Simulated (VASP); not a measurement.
CaF: charges calculation

- system: CaF (2 atoms in the cell)
- method: Kohn-Sham DFT of a periodic cell, PBE with rVV10, VASP PAW PBE potentials, soft, no spin polarisation (VASP 6.6.1)

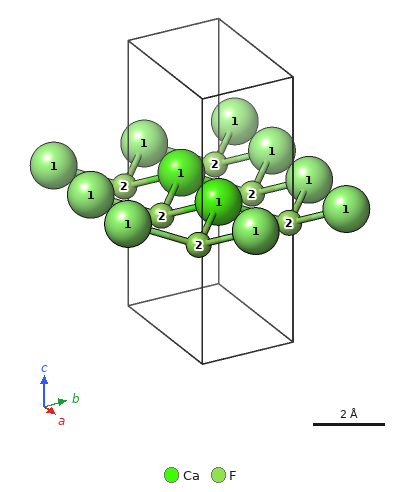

**Figure 1.** The structure (ball-and-stick view of the 2 × 1 repeat of the cell, with the vacuum cut short, seen slightly off an axis; neighbours outside the cell are drawn fainter; atoms are numbered from 1 in the order of the input). Near neighbours in the crystal (not all of them lie inside the picture): Ca has 3 F at 2.19 to 2.39 Å; F has 3 Ca at 2.19 to 2.39 Å.

### Summary

- outcome: converged
- electrons treated: 17
- free energy: −7.5835 eV
- Fermi energy of the self-consistent step: −1.914 eV
- gap on the k-point mesh: none (metallic)
- largest force (length of the vector): 0.235 eV/Å
- hardware: 1 thread of Intel Xeon (Emerald Rapids), 192 GiB of memory available, shared host
- wall time: 94 s
- peak memory: 0.35 GiB

### Notes

Settings noted for this run: ENCUT set to 200; ALGO set to Fast. The settings depart from the standard set-up of this series, which can bear on the numbers. The cell holds an odd number of electrons but the run has no spin polarisation.

### INCAR
```
SYSTEM = CaF
PREC = Accurate
ENCUT = 200
EDIFF = 1E-7
ISMEAR = 0
SIGMA = 0.05
LREAL = .FALSE.
LASPH = .TRUE.
NELM = 100
ALGO = Fast
ISIF = 2
LWAVE = .FALSE.
LCHARG = .TRUE.
LDIPOL = .TRUE.
IDIPOL = 3
DIPOL = 0.5 0.5 0.292
GGA = PE
LUSE_VDW = .TRUE.
IVDW_NL = 2
BPARAM = 10.0
CPARAM = 0.0093
LORBIT = 11
LELF = .TRUE.
LVHAR = .TRUE.
LVACPOTAV = .TRUE.
```

### KPOINTS
```
regular mesh
0
G
  8 8 1
  0 0 0
```

### POSCAR
```
CaF
1.0
    3.7249700000      0.0000000000      0.0000000000
   -1.8624800000      3.2259200000      0.0000000000
    0.0000000000      0.0000000000     25.5276600000
Ca F
1 1
Direct
    0.6535800000      0.3204920000      0.3061690000
   -0.0011150000     -0.0408890000      0.2777150000
```

Run as:
```bash
cat potpaw_PBE.64/Ca_sv/POTCAR potpaw_PBE.64/F_s/POTCAR > POTCAR
mpirun -np 1 vasp_std > vasp.out
```

### OSZICAR
```
N       E                     dE             d eps       ncg     rms          rms(c)
DAV:   1     0.548071903399E+02    0.54807E+02   -0.60816E+03  1292   0.482E+02
DAV:   2    -0.374745594887E+01   -0.58555E+02   -0.57901E+02  1120   0.185E+02
DAV:   3    -0.817792040095E+01   -0.44305E+01   -0.44155E+01  1440   0.360E+01
DAV:   4    -0.835538018980E+01   -0.17746E+00   -0.17707E+00  1132   0.483E+00
DAV:   5    -0.835752160936E+01   -0.21414E-02   -0.21212E-02  1136   0.506E-01    0.132E+01
RMM:   6    -0.770537289955E+01    0.65215E+00   -0.13539E+00   894   0.761E+00    0.112E+01
RMM:   7    -0.760551890503E+01    0.99854E-01   -0.31700E-01  1084   0.292E+00    0.434E+00
RMM:   8    -0.758635213368E+01    0.19167E-01   -0.67458E-02  1145   0.156E+00    0.539E-01
RMM:   9    -0.758346547906E+01    0.28867E-02   -0.18769E-02  1243   0.724E-01    0.214E-01
RMM:  10    -0.758280278994E+01    0.66269E-03   -0.59554E-03  1403   0.358E-01    0.144E-01
RMM:  11    -0.758242434456E+01    0.37845E-03   -0.24325E-03  1321   0.249E-01    0.764E-02
RMM:  12    -0.758265813399E+01   -0.23379E-03   -0.11032E-03  1545   0.136E-01    0.222E-02
RMM:  13    -0.758296971836E+01   -0.31158E-03   -0.43486E-04  1402   0.108E-01    0.250E-02
RMM:  14    -0.758318367513E+01   -0.21396E-03   -0.26931E-04  1522   0.730E-02    0.120E-02
RMM:  15    -0.758329035842E+01   -0.10668E-03   -0.93447E-05  1548   0.532E-02    0.906E-03
RMM:  16    -0.758339454375E+01   -0.10419E-03   -0.75223E-05  1487   0.451E-02    0.159E-02
RMM:  17    -0.758344822197E+01   -0.53678E-04   -0.34718E-05  1418   0.352E-02    0.202E-03
RMM:  18    -0.758348370273E+01   -0.35481E-04   -0.23364E-05  1495   0.237E-02    0.267E-03
RMM:  19    -0.758350315647E+01   -0.19454E-04   -0.91487E-06  1476   0.161E-02    0.185E-03
RMM:  20    -0.758351739458E+01   -0.14238E-04   -0.45956E-06  1445   0.121E-02    0.985E-04
RMM:  21    -0.758352184350E+01   -0.44489E-05   -0.23779E-06  1363   0.880E-03    0.720E-04
RMM:  22    -0.758352272840E+01   -0.88490E-06   -0.13251E-06  1214   0.633E-03    0.731E-04
RMM:  23    -0.758352298621E+01   -0.25781E-06   -0.67896E-07  1069   0.452E-03    0.209E-04
RMM:  24    -0.758352296987E+01    0.16336E-07   -0.25116E-07   924   0.323E-03
   1 F= -.75835230E+01 E0= -.75829247E+01  d E =-.119646E-02
```

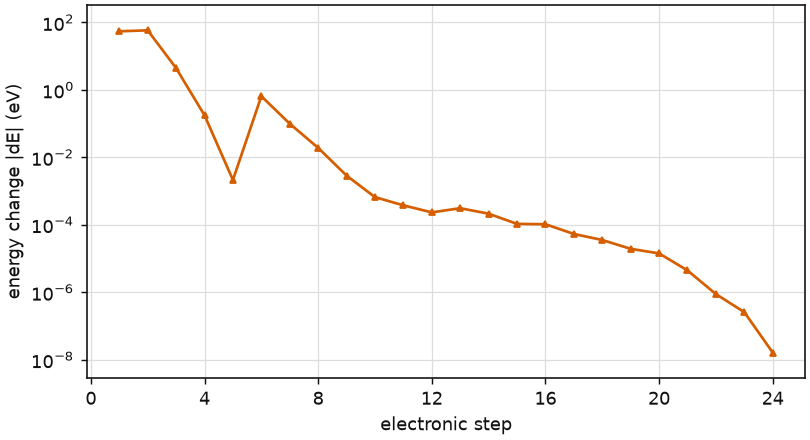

**Figure 2.** Convergence of the self-consistent field: energy change |dE| against the electronic step. It takes 24 electronic steps. The density is held fixed in the first few steps, and dE rises again when its update begins.

### Parts of OUTCAR
```
SYSTEM = CaF
   PREC = Accurate
   ENCUT = 200
   EDIFF = 1E-7
   ISMEAR = 0
   LREAL = .FALSE.
   LASPH = .TRUE.
   NELM = 100
   ISIF = 2
   GGA = PE
   IVDW_NL = 2
   BPARAM = 10.0
   LORBIT = 11

 ion  position               nearest neighbor table
   1  0.654  0.320  0.306-   2 2.19   2 2.24   2 2.39
   2  0.999  0.959  0.278-   1 2.19   1 2.24   1 2.39

  LATTYP: Found a hexagonal cell.
 ALAT       =     3.7249700000
 C/A-ratio  =     6.8531182801

  Lattice vectors:

 A1 = (   3.7249700000,   0.0000000000,   0.0000000000)
 A2 = (  -1.8624800000,   3.2259200000,   0.0000000000)
 A3 = (   0.0000000000,   0.0000000000,  25.5276600000)

Analysis of symmetry for initial positions (statically):
=====================================================================
 Subroutine PRICEL returns:
 Original cell was already a primitive cell.

 Routine SETGRP: Setting up the symmetry group for a
 hexagonal supercell.

 Subroutine GETGRP returns: Found  1 space group operations
 (whereof  1 operations were pure point group operations)
 out of a pool of 24 trial point group operations.

The static configuration has the point symmetry C_1 .

Analysis of symmetry for dynamics (positions and initial velocities):
=====================================================================
 Subroutine PRICEL returns:
 Original cell was already a primitive cell.

 Routine SETGRP: Setting up the symmetry group for a
 hexagonal supercell.

 Subroutine GETGRP returns: Found  1 space group operations
 (whereof  1 operations were pure point group operations)
 out of a pool of 24 trial point group operations.

The dynamic configuration has the point symmetry C_1 .

 Subroutine INISYM returns: Found  1 space group operations
 (whereof  1 operations are pure point group operations),
 and found     1 'primitive' translations

----------------------------------------------------------------------------------------

                                     Primitive cell

  volume of cell :     306.7520

  direct lattice vectors                    reciprocal lattice vectors
     3.724970000  0.000000000  0.000000000     0.268458538  0.154994128  0.000000000
    -1.862480000  3.225920000  0.000000000     0.000000000  0.309989088  0.000000000
     0.000000000  0.000000000 25.527660000     0.000000000  0.000000000  0.039173195

  length of vectors
     3.724970000  3.724968671 25.527660000     0.309988978  0.309989088  0.039173195

  position of ions in fractional coordinates (direct lattice)
     0.653580000  0.320492000  0.306169000
     0.998885000  0.959111000  0.277715000

  ion indices of the primitive-cell ions
   primitive index   ion index
                 1           1
                 2           2

----------------------------------------------------------------------------------------

 KPOINTS: regular mesh

Automatic generation of k-mesh.
 Grid dimensions read from file:
 generate k-points for:    8    8    1

 Generating k-lattice:

  Cartesian coordinates                     Fractional coordinates (reciprocal lattice)
     0.033557317  0.019374266  0.000000000     0.125000000  0.000000000  0.000000000
     0.000000000  0.038748636  0.000000000     0.000000000  0.125000000  0.000000000
     0.000000000  0.000000000  0.039173195     0.000000000  0.000000000  1.000000000

  Length of vectors
     0.038748622  0.038748636  0.039173195

  Shift w.r.t. Gamma in fractional coordinates (k-lattice)
     0.000000000  0.000000000  0.000000000

 Subroutine IBZKPT returns following result:
 ===========================================

 Found     34 irreducible k-points:

 Following reciprocal coordinates:
            Coordinates               Weight
  0.000000  0.000000  0.000000      1.000000
  0.125000  0.000000  0.000000      2.000000
  0.000000  0.125000  0.000000      2.000000
 -0.125000  0.125000  0.000000      2.000000
  0.250000  0.000000  0.000000      2.000000
  0.000000  0.250000  0.000000      2.000000
 -0.250000  0.250000  0.000000      2.000000
  0.375000  0.000000  0.000000      2.000000
  0.000000  0.375000  0.000000      2.000000
 -0.375000  0.375000  0.000000      2.000000
  0.500000  0.000000  0.000000      1.000000
  0.000000  0.500000  0.000000      1.000000
  0.500000  0.500000  0.000000      1.000000
  0.125000  0.125000  0.000000      2.000000
 -0.125000  0.250000  0.000000      2.000000
 -0.250000  0.125000  0.000000      2.000000
  0.250000  0.125000  0.000000      2.000000
 -0.125000  0.375000  0.000000      2.000000
 -0.375000  0.250000  0.000000      2.000000
 -0.250000  0.375000  0.000000      2.000000
  0.125000  0.250000  0.000000      2.000000
  0.375000 -0.125000  0.000000      2.000000
  0.375000  0.125000  0.000000      2.000000
 -0.125000  0.500000  0.000000      2.000000
 [... further k-points ...]
   k-points           NKPTS =     34   k-points in BZ     NKDIM =     34   number of bands    NBANDS=     12
   number of dos      NEDOS =    301   number of ions     NIONS =      2
   total plane-waves  NPLWV =  38880
   dimension x,y,z NGX =    18 NGY =   18 NGZ =  120
   dimension x,y,z NGXF=    36 NGYF=   36 NGZF=  240
   ions per type =               1   1
   NGX,Y,Z   is equivalent  to a cutoff of   8.03,  8.03,  7.81 a.u.
   NGXF,Y,Z  is equivalent  to a cutoff of  16.07, 16.07, 15.63 a.u.
 SYSTEM =  CaF
   PREC   = accura    normal or accurate (medium, high low for compatibility)
   ISTART =      0    job   : 0-new  1-cont  2-samecut
   ICHARG =      2    charge: 1-file 2-atom 10-const
   ISPIN  =      1    spin polarized calculation?
   LNONCOLLINEAR =      F non collinear calculations
   LSORBIT =      F    spin-orbit coupling
   LASPH  =      T    aspherical Exc in radial PAW
   ENCUT  =  200.0 eV  14.70 Ry    3.83 a.u.   4.30  4.30 29.44*2*pi/ulx,y,z
   NELM   =    100;   NELMIN=  2; NELMDL= -5     # of ELM steps
   EDIFF  = 0.1E-06   stopping-criterion for ELM
   LREAL  =      F    real-space projection
   EDIFFG = 0.1E-05   stopping-criterion for IOM
   NSW    =      0    number of steps for IOM
   IBRION =     -1    ionic relax: 0-MD 1-quasi-New 2-CG
   NFREE  =      0    steps in history (QN), initial steepest desc. (CG)
   ISIF   =      2    stress and relaxation
   ISYM   =      2    0-nonsym 1-usesym 2-fastsym
   POTIM  = 0.5000    time-step for ionic-motion
   TEBEG  =    0.0;   TEEND  =   0.0 temperature during run
   PSTRESS=    0.0 pullay stress
   NELECT =      17.0000    total number of electrons
   NUPDOWN=      -1.0000    fix difference up-down
   EMIN   =  10.00;   EMAX   =-10.00  energy-range for DOS
   EFERMI =   0.00;   METHOD = LEGACY
   ISMEAR =     0;   SIGMA  =   0.05  broadening in eV -4-tet -1-fermi 0-gaus
   EFERMI_NEDOS =   21; number of points for ismear=-14 and -15
   IALGO  =     68    algorithm
   IMIX   =      4    mixing-type and parameters
     AMIX     =   0.40;   BMIX     =  1.00
     AMIX_MAG =   1.60;   BMIX_MAG =  1.00
  volume/ion in A,a.u.               =     153.38      1035.03
  Fermi-wavevector in a.u.,A,eV,Ry     =   0.624159  1.179490  5.300485  0.389575
  Thomas-Fermi vector in A             =   1.684619
   LORBIT       =     11    0 simple, 1 ext, 2 COOP (PROOUT), +10 PAW based schemes
   GGA     = PE    functional components
   LHFCALC =     F    Hartree Fock is set to
   AEXX    =    0.0000 exact exchange contribution
   IVDW_NL    =     2    kernel type
   BPARAM     =10.0000
   IVDW    =     0    specifies the selected vdW correction
   LEPSILON=     F    determine dielectric tensor
   LRPA    =     F    only Hartree local field effects (RPA)
 non-spin polarized calculation
 RMM-DIIS sequential band-by-band and
 Gauss-broadening in eV      SIGMA  =   0.05
  energy-cutoff  :      200.00
  volume of cell :      306.75
 maximum number of plane-waves:      2021
 NGX is ok and might be reduce to    18
   NGX =  9   NGY =  9   NGZ = 59

 number of electron      17.0000015 magnetization

 dipolmoment           0.000000      0.000000      0.117926 electrons x Angstroem

 Free energy of the ion-electron system (eV)
  ---------------------------------------------------
  ext. energy  EPLUGINS =         0.00000000
  ---------------------------------------------------
  free energy    TOTEN  =        -7.58352297 eV

  energy without entropy =       -7.58232651  energy(sigma->0) =       -7.58292474

 E-fermi :  -1.9142     XC(G=0):  -1.9706     alpha+bet : -1.2057

 val. band max:       -1.9937980842   @ k =  -0.3750   0.2500   0.0000
 cond. band min:      -1.9115539513   @ k =   0.0000   0.3750   0.0000
 fundamental gap:      0.0822441329
 Fermi energy:        -1.9141673320

 k-point     1 :       0.0000    0.0000    0.0000
  band No.  band energies     occupation
      1     -44.9088      2.00000
      2     -28.3832      2.00000
      3     -25.8346      2.00000
      4     -25.8001      2.00000
      5     -25.7290      2.00000
      6     -10.0850      2.00000
      7     -10.0398      2.00000
      8      -9.7612      2.00000
      9      -3.4909      2.00000
     10      -1.3045      0.00000
     11      -0.4200      0.00000
     12       0.4757      0.00000

 k-point     2 :       0.1250    0.0000    0.0000
  band No.  band energies     occupation
      1     -44.9047      2.00000
      2     -28.4272      2.00000
      3     -25.8879      2.00000
      4     -25.8128      2.00000
      5     -25.6200      2.00000
      6     -10.0900      2.00000
      7      -9.9880      2.00000
      8      -9.7322      2.00000
      9      -3.2222      2.00000
     10      -1.1521      0.00000
     11      -0.4212      0.00000
     12       0.5289      0.00000

 k-point     3 :       0.0000    0.1250    0.0000
  band No.  band energies     occupation
      1     -44.9046      2.00000
      2     -28.4313      2.00000
      3     -25.8908      2.00000
      4     -25.8087      2.00000
      5     -25.6167      2.00000
      6     -10.0893      2.00000
      7      -9.9862      2.00000
      8      -9.7308      2.00000
      9      -3.2247      2.00000
     10      -1.1512      0.00000
     11      -0.4493      0.00000
     12       0.5430      0.00000

 k-point     4 :      -0.1250    0.1250    0.0000
  band No.  band energies     occupation
      1     -44.9050      2.00000
      2     -28.4073      2.00000
      3     -25.8799      2.00000
      4     -25.8093      2.00000
      5     -25.6555      2.00000
      6     -10.0515      2.00000
      7     -10.0372      2.00000
      8      -9.7324      2.00000
      9      -3.2132      2.00000
     10      -1.1573      0.00000
     11      -0.3338      0.00000
     12       0.5268      0.00000

 k-point     5 :       0.2500    0.0000    0.0000
  band No.  band energies     occupation
      1     -44.8947      2.00000
      2     -28.5519      2.00000
      3     -25.9228      2.00000
      4     -25.8344      2.00000
      5     -25.4795      2.00000
      6     -10.1434      2.00000
      7      -9.9141      2.00000
      8      -9.6467      2.00000
      9      -2.5537      2.00000
     10      -0.8536      0.00000
     11      -0.4768      0.00000
     12       0.5956      0.00000

 [... the levels of 18 k-points are left out ...]

 k-point    24 :      -0.1250    0.5000    0.0000
  band No.  band energies     occupation
      1     -44.8805      2.00000
      2     -28.7326      2.00000
      3     -25.9208      2.00000
      4     -25.8854      2.00000
      5     -25.3278      2.00000
      6     -10.1551      2.00000
      7      -9.8398      2.00000
      8      -9.5454      2.00000
      9      -1.7120      0.00000
     10      -0.7594      0.00000
     11      -0.1098      0.00000
     12       0.5737      0.00000

 [... further k-points ...]

------------------------ aborting loop because EDIFF is reached ----------------------------------------

  FORCE on cell =-STRESS in cart. coord.  units (eV):
  Direction    XX          YY          ZZ          XY          YZ          ZX
  --------------------------------------------------------------------------------------
  -------------------------------------------------------------------------------------
  Total      -10.8020784    -10.0969116    -11.2187066      0.2469786     -0.2084423      0.1408817
  in kB      -56.4196684    -52.7365551    -58.5957332      1.2899789     -1.0887023      0.7358306
  external PRESSURE =     -55.9173189 kB  Pullay stress =       0.0000000 kB

 VOLUME and BASIS-vectors are now :
 -----------------------------------------------------------------------------
  energy-cutoff  :      200.00
  volume of cell :      306.75
      direct lattice vectors                 reciprocal lattice vectors
     3.724970000  0.000000000  0.000000000     0.268458538  0.154994128  0.000000000
    -1.862480000  3.225920000  0.000000000     0.000000000  0.309989088  0.000000000
     0.000000000  0.000000000 25.527660000     0.000000000  0.000000000  0.039173195

 POSITION                                       TOTAL-FORCE (eV/Angst)
 -----------------------------------------------------------------------------------
      1.83766      1.03388      7.81578         0.064997     -0.138778      0.178646
      1.93449      3.09402      7.08941        -0.064997      0.138778     -0.178646
 -----------------------------------------------------------------------------------
    total drift:                                0.000448      0.001470     -0.002676

  FREE ENERGIE OF THE ION-ELECTRON SYSTEM (eV)
  ---------------------------------------------------
  free  energy   TOTEN  =        -7.5835229699 eV

  energy  without entropy=       -7.5823265067  energy(sigma->0) =       -7.58292474

 vacuum level on the upper side and lower side of the slab         1.940         0.161

 total charge

# of ion       s       p       d       tot
------------------------------------------
    1        2.049   5.856   0.175   8.079
    2        1.732   5.173   0.000   6.905
--------------------------------------------------
tot          3.780  11.029   0.175  14.984
```

### CONTCAR
```
CaF
   1.00000000000000
     3.7249699999999999    0.0000000000000000    0.0000000000000000
    -1.8624799999999999    3.2259199999999999    0.0000000000000000
     0.0000000000000000    0.0000000000000000   25.5276600000000009
  Ca              F
     1     1
Direct
     0.6535799999999981    0.3204920000000016    0.3061689999999970
     0.9988850000000014    0.9591110000000000    0.2777150000000006

  0.00000000E+00  0.00000000E+00  0.00000000E+00
  0.00000000E+00  0.00000000E+00  0.00000000E+00
```
